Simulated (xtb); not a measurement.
# Property calculation of CH$_{4}$OSSi

The run: property calculation of CH$_{4}$OSSi, multiplicity 3, SMILES OC1[SiH2]S1. Method and program: GFN1-xTB, ALPB solvent ethylacetate (xtb 6.7.1).

The geometry was optimised with GFN2-xTB.

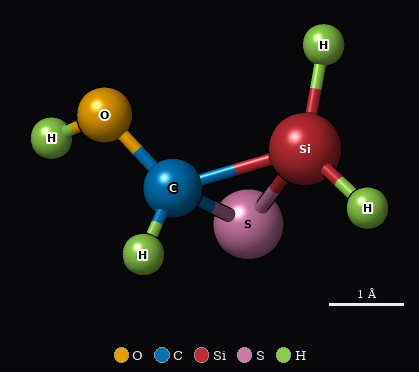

The structure as given in the input (ball-and-stick view, seen at a tilt). Bond lengths as drawn: C–H 1.09 Å, C–O 1.37 Å, C–S 1.89 Å, C–Si 1.88 Å, H–O 0.97 Å, H–Si 1.45 Å and S–Si 2.12 Å.

**Input file (mol.sdf)**
```

     RDKit          3D

  8  8  0  0  0  0  0  0  0  0999 V2000
    0.1382    1.5242   -0.5901 O   0  0  0  0  0  0  0  0  0  0  0  0
   -0.3837    0.4904    0.1453 C   0  0  2  0  0  0  0  0  0  0  0  0
    0.6656   -1.0610    0.3035 Si  0  0  0  0  0  4  0  0  0  0  0  0
   -1.1062   -0.9377   -0.8593 S   0  0  0  0  0  0  0  0  0  0  0  0
   -0.5627    2.0115   -1.0436 H   0  0  0  0  0  0  0  0  0  0  0  0
   -1.1059    0.7915    0.9003 H   0  0  0  0  0  0  0  0  0  0  0  0
    1.9068   -1.0481   -0.4367 H   0  0  0  0  0  0  0  0  0  0  0  0
    0.5399   -1.8280    1.5249 H   0  0  0  0  0  0  0  0  0  0  0  0
  2  1  1  0
  3  2  1  0
  4  3  1  0
  4  2  1  0
  5  1  1  0
  2  6  1  1
  7  3  1  0
  8  3  1  0
M  END
$$$$
```

Run as:
```bash
xtb mol.sdf --gfn 1 --alpb ethylacetate -c 0 -u 2 --lmo --json > run.log 2> xtb.err
```

**Log**
```
* xtb version 6.7.1
   ID    Z sym.   atoms
    1    8 O      1
    2    6 C      2
    3   14 Si     3
    4   16 S      4
    5    1 H      5-8

           -------------------------------------------------
          |                Calculation Setup                |
           -------------------------------------------------

          program call               : xtb mol.sdf --gfn 1 --alpb ethylacetate -c 0 -u 2 --lmo --json
          coordinate file            : mol.sdf
          omp threads                :                     1

           -------------------------------------------------
          |                 G F N 1 - x T B                 |
           -------------------------------------------------

      * Hamiltonian:
        H0-scaling (s, p, d)           1.850000    2.250000    2.000000
        zeta-weighting                 0.000000
      * Dispersion:
        s8                             2.400000
        a1                             0.630000
        a2                             5.000000
        s9                             0.000000
      * Repulsion:
        kExp                           1.500000
        rExp                           1.000000
      * Coulomb:
        alpha                          2.000000
        third order                    atomic
        anisotropic                    false
      * Halogen bond correction:
        rad-scale                      1.300000
        damping                        0.440000

      * Solvation model:               ALPB
        Solvent                        ethylacetate
        Parameter file                 internal GFN1-xTB/ALPB
        Dielectric constant                6.0200E+00
        Reference state                gsolv [1 M gas/solution]
        Free energy shift                  4.8346E-03 Eh       3.0338E+00 kcal/mol
        Temperature                        2.9815E+02 K
        Density                            8.8300E-01 kg/L
        Solvent mass                       7.2106E+01 g/mol
        Interaction kernel             P16
        Born radius scaling (c1)           1.6341E+00
        Born radii integrator          GBOBC
        Born offset                        0.0000E+00 a0       0.0000E+00 AA
        H-bond correction              true
        Ion screening                  false
        Surface tension                    1.0000E-05 Eh       1.5569E+01 dyn/cm
        Grid points                               230 per atom

          ...................................................
          :                      SETUP                      :
          :.................................................:
          :  # basis functions                  36          :
          :  # atomic orbitals                  34          :
          :  # shells                           18          :
          :  # electrons                        24          :
          :  # halogen bonds                     0          :
          :  max. iterations                   250          :
          :  Hamiltonian                  GFN1-xTB          :
          :  restarted?                      false          :
          :  GBSA solvation                   true          :
          :  PC potential                    false          :
          :  electronic temp.          300.0000000     K    :
          :  accuracy                    1.0000000          :
          :  -> integral cutoff          0.2500000E+02      :
          :  -> integral neglect         0.1000000E-07      :
          :  -> SCF convergence          0.1000000E-05 Eh   :
          :  -> wf. convergence          0.2000000E-04 e    :
          :  Broyden damping             0.4000000          :
          :  net charge                          0          :
          :  unpaired electrons                  2          :
          ...................................................

 iter      E             dE          RMSdq      gap      omega  full diag
   1    -14.3643321 -0.143643E+02  0.644E+00    0.98       0.0  T
   2    -14.4018192 -0.374871E-01  0.449E+00    0.50       1.0  T
   3    -14.3894913  0.123279E-01  0.252E+00    0.55       1.0  T
   4    -14.4073657 -0.178744E-01  0.141E+00    0.79       1.0  T
   5    -14.4272340 -0.198683E-01  0.210E-01    0.54       1.0  T
   6    -14.4275295 -0.295486E-03  0.547E-02    0.56       1.0  T
   7    -14.4275221  0.739473E-05  0.447E-02    0.56       1.0  T
   8    -14.4275343 -0.121812E-04  0.991E-03    0.56       3.6  T
   9    -14.4275347 -0.428296E-06  0.292E-03    0.56      12.1  T
  10    -14.4275348 -0.449746E-07  0.149E-03    0.56      23.7  T
  11    -14.4275348 -0.126495E-07  0.179E-04    0.56     197.0  T
  12    -14.4275348 -0.211912E-09  0.409E-05    0.56     864.2  T

   *** convergence criteria satisfied after 12 iterations ***

         #    Occupation            Energy/Eh            Energy/eV
      -------------------------------------------------------------
         1        2.0000           -0.8606029             -23.4182
       ...           ...                  ...                  ...
         7        2.0000           -0.5500081             -14.9665
         8        2.0000           -0.4794449             -13.0464
         9        2.0000           -0.4715466             -12.8314
        10        2.0000           -0.4513766             -12.2826
        11        1.9978           -0.4253674             -11.5748
        12        1.0022           -0.4137194             -11.2579
        13        1.0000           -0.2187569              -5.9527 (HOMO)
        14        0.0000           -0.1981621              -5.3923 (LUMO)
        15                         -0.1710726              -4.6551
        16                         -0.1430642              -3.8930
        17                         -0.1206118              -3.2820
        18                         -0.1026002              -2.7919
       ...                                ...                  ...
        34                          1.4426071              39.2553
      -------------------------------------------------------------
                  HL-Gap            0.0205949 Eh            0.5604 eV
             Fermi-level           -0.3140014 Eh           -8.5444 eV

 transition dipole moment (au) for excitation:          12          13
     X       Y       Z
   0.8394  -0.6783   0.3329  total (au/Debye):    1.129   2.871
 dE (eV)             :    5.305
 oscillator strength :  0.23445E+00

 localization/xTB-IFF output generation
 averaging CT terms over            1  occ. levels
 averaging CT terms over            1  virt. levels
 dipole moment from electron density (au)
     X       Y       Z
  -1.1691   1.2078   0.1039  total (Debye):    4.281
cpu  time for init local
 initialization of trafo matrix to unity

 converged in     44 iterations, threshold :   0.98098374D-06
 lmo centers(Z=2) and atoms on file <lmocent.coord>
 LMO Fii/eV  ncent    charge center   contributions...
    1 sigma -19.21   1.82  -0.16398   2.09721  -0.59029    1  O :  0.64    2  C :  0.37
    2 sigma -18.44   1.76  -0.43052   3.34550  -1.55912    1  O :  0.68    5  H :  0.32
    3 LP    -16.27   1.02   1.40926   2.16485  -2.21876    1  O :  0.99
    4 LP    -16.25   1.04   0.96099   3.76797   0.06053    1  O :  0.98
    5 LP    -16.18   1.09  -3.70774  -0.64806  -2.43074    4  S :  0.96
    6 sigma -15.61   1.98  -1.63965   1.30334   1.20626    2  C :  0.52    6  H :  0.49
    7 sigma -15.54   2.20  -1.41029  -0.43722  -0.71785    4  S :  0.51    2  C :  0.44
    8 LP    -14.66   1.28  -1.96047  -3.46013   0.47036    4  S :  0.87    3  Si:  0.12
    9 LP    -14.63   1.30   0.33281  -2.45561  -2.71011    4  S :  0.87    3  Si:  0.13
   10 sigma -13.94   2.00   1.15007  -3.04868   2.46565    8  H :  0.52    3  Si:  0.47
   11 sigma -13.91   2.01   3.16017  -1.87992  -0.41796    7  H :  0.52    3  Si:  0.48
   12 sigma -13.44   1.69   0.04803   0.31358   0.66953    2  C :  0.71    3  Si:  0.30
   13 pi     -7.09   1.35   1.12056  -2.49139   0.23111    3  Si:  0.85    4  S :  0.11
 starting deloc pi regularization ...
 thr    2.2000000000000002      # pi deloc LMO           1
 files:
 coordprot.0/xtbscreen.xyz/xtblmoinfo/lmocent.coord
 with protonation site input, xtbdock and
 LMO center info written

 SCC (total)                   0 d,  0 h,  0 min,  0.008 sec
 SCC setup                      ...        0 min,  0.000 sec (  1.877%)
 Dispersion                     ...        0 min,  0.000 sec (  0.275%)
 classical contributions        ...        0 min,  0.000 sec (  0.092%)
 integral evaluation            ...        0 min,  0.001 sec ( 12.410%)
 iterations                     ...        0 min,  0.002 sec ( 18.855%)
 molecular gradient             ...        0 min,  0.002 sec ( 20.414%)
 printout                       ...        0 min,  0.004 sec ( 45.986%)

         :::::::::::::::::::::::::::::::::::::::::::::::::::::
         ::                     SUMMARY                     ::
         :::::::::::::::::::::::::::::::::::::::::::::::::::::
         :: total energy             -14.335374087310 Eh    ::
         :: total w/o Gsasa/hb       -14.330767278770 Eh    ::
         :: gradient norm              0.087034927276 Eh/a0 ::
         :: HOMO-LUMO gap              0.560414632744 eV    ::
         ::.................................................::
         :: SCC energy               -14.427534781801 Eh    ::
         :: -> electrostatic           0.046411394131 Eh    ::
         :: -> Gsolv                  -0.010642520551 Eh    ::
         ::    -> Gelec               -0.006035712010 Eh    ::
         ::    -> Gsasa               -0.007120423129 Eh    ::
         ::    -> Ghb                 -0.002321011523 Eh    ::
         ::    -> Gshift               0.004834626112 Eh    ::
         :: repulsion energy           0.094820588370 Eh    ::
         :: dispersion energy         -0.002659893880 Eh    ::
         :: halogen bond corr.         0.000000000000 Eh    ::
         :: add. restraining           0.000000000000 Eh    ::
         :: total charge               0.000000000000 e     ::
         :::::::::::::::::::::::::::::::::::::::::::::::::::::

           -------------------------------------------------
          |                Property Printout                |
           -------------------------------------------------

    * Orbital Energies and Occupations

         #    Occupation            Energy/Eh            Energy/eV
      -------------------------------------------------------------
         1        2.0000           -0.8606029             -23.4182
         2        2.0000           -0.8025632             -21.8389
         3        2.0000           -0.6746763             -18.3589
         4        2.0000           -0.6247275             -16.9997
         5        2.0000           -0.6130938             -16.6831
         6        2.0000           -0.5862184             -15.9518
         7        2.0000           -0.5500081             -14.9665
         8        2.0000           -0.4794449             -13.0464
         9        2.0000           -0.4715466             -12.8314
        10        2.0000           -0.4513766             -12.2826
        11        1.9978           -0.4253674             -11.5748
        12        1.0022           -0.4137194             -11.2579
        13        1.0000           -0.2187569              -5.9527 (HOMO)
        14        0.0000           -0.1981621              -5.3923 (LUMO)
        15                         -0.1710726              -4.6551
        16                         -0.1430642              -3.8930
        17                         -0.1206118              -3.2820
        18                         -0.1026002              -2.7919
        19                         -0.0854430              -2.3250
        20                         -0.0615498              -1.6749
        21                         -0.0520203              -1.4155
        22                         -0.0425475              -1.1578
        23                         -0.0247156              -0.6725
        24                         -0.0216775              -0.5899
       ...                                ...                  ...
        34                          1.4426071              39.2553
      -------------------------------------------------------------
                  HL-Gap            0.0205949 Eh            0.5604 eV
             Fermi-level           -0.3140014 Eh           -8.5444 eV

  Mulliken/CM5 charges         n(s)   n(p)   n(d)
     1O    -0.53880 -0.74082   1.688  4.851  0.000
     2C     0.25711  0.27097   1.031  2.712  0.000
     3Si    0.05794 -0.18325   1.218  2.010  0.714
     4S    -0.13068 -0.11951   1.915  4.144  0.072
     5H     0.39309  0.56483   0.607  0.000  0.000
     6H     0.05386  0.12122   0.946  0.000  0.000
     7H    -0.04289  0.04728   1.043  0.000  0.000
     8H    -0.04963  0.03928   1.050  0.000  0.000

Wiberg/Mayer (AO) data.
largest (>0.10) Wiberg bond orders for each atom

 ---------------------------------------------------------------------------
     #   Z sym  total        # sym  WBO       # sym  WBO       # sym  WBO
 ---------------------------------------------------------------------------
     1   8 O    1.928 --     2 C    0.969     5 H    0.853
     2   6 C    3.312 --     6 H    0.971     1 O    0.969     4 S    0.821
                             3 Si   0.528
     3  14 Si   3.677 --     4 S    1.229     8 H    0.937     7 H    0.935
                             2 C    0.528
     4  16 S    2.157 --     3 Si   1.229     2 C    0.821
     5   1 H    0.874 --     1 O    0.853
     6   1 H    1.017 --     2 C    0.971
     7   1 H    0.994 --     3 Si   0.935
     8   1 H    0.995 --     3 Si   0.937
 ---------------------------------------------------------------------------

 dipole moment from electron density (au)
     X       Y       Z
  -1.1691   1.2078   0.1039  total (Debye):    4.281

           -------------------------------------------------
          | TOTAL ENERGY              -14.335374087310 Eh   |
          | GRADIENT NORM               0.087034927276 Eh/α |
          | HOMO-LUMO GAP               0.560414632744 eV   |
           -------------------------------------------------

------------------------------------------------------------------------
------------------------------------------------------------------------
 total:
 *  cpu-time:     0 d,  0 h,  0 min,  0.012 sec
 * ratio c/w:     1.000 speedup
 SCF:
 *  cpu-time:     0 d,  0 h,  0 min,  0.009 sec
 * ratio c/w:     1.000 speedup
```

**File xtblmoinfo**
```
8
 8        0.2611601504        2.8803205591       -1.1151273861 -0.5388009861E+00
 6       -0.7250879140        0.9267216915        0.2745772059  0.2571175881E+00
14        1.2578017085       -2.0049994182        0.5735318788  0.5793960911E-01
16       -2.0904150391       -1.7719961871       -1.6238416589 -0.1306871540E+00
 1       -1.0633488903        3.8011840997       -1.9721181837  0.3930857280E+00
 1       -2.0898481212        1.4957182276        1.7013204300  0.5385943740E-01
 1        3.6033297744       -1.9806219512       -0.8252433986 -0.4288791088E-01
 1        1.0202631347       -3.4544193558        2.8816433674 -0.4962631163E-01
   13    1.68410627   -0.19816206   -0.21875692  -14.42753478
 1       -0.1639782637        2.0972118378       -0.5902929902
 1       -0.4305158257        3.3454988003       -1.5591151714
 2        0.6199412346        2.6567366123       -1.4600113630
 2        0.4798557758        3.1577107906       -0.7477341294
 2       -2.5958280563       -1.4207675457       -1.8759973049
 1       -1.6396461725        1.3033398390        1.2062638998
 1       -1.4102944136       -0.4372156560       -0.7178502083
 2       -2.0498070717       -2.2995386124       -0.9694028497
 2       -1.3331581354       -1.9856258631       -1.9632990360
 1        1.1500669718       -3.0486795902        2.4656503201
 1        3.1601655483       -1.8799152374       -0.4179553688
 1        0.0480286069        0.3135766089        0.6695265770
 3        1.1205583811       -2.4913945198        0.2311088294
  0.006070  0.095220  0.721021  0.173827  0.002071  0.000999  0.000273  0.000518
  0.020439  0.303610  0.172222  0.458259  0.001466  0.042936  0.000195  0.000872
```

**Standard error**
```
normal termination of xtb
```

**Summary**

| quantity | value |
| --- | --- |
| outcome | converged |
| electrons treated | 24 |
| total energy | −14.335374 hartree |
| dispersion energy | −0.002660 hartree |
| solvation energy | −0.010643 hartree |
| basis functions | 36 |
| dipole moment | 4.28 D |
| hardware | 1 thread of AMD EPYC (Zen 5), 16 GiB of memory available, shared host |
| peak memory | 0.071 GiB |
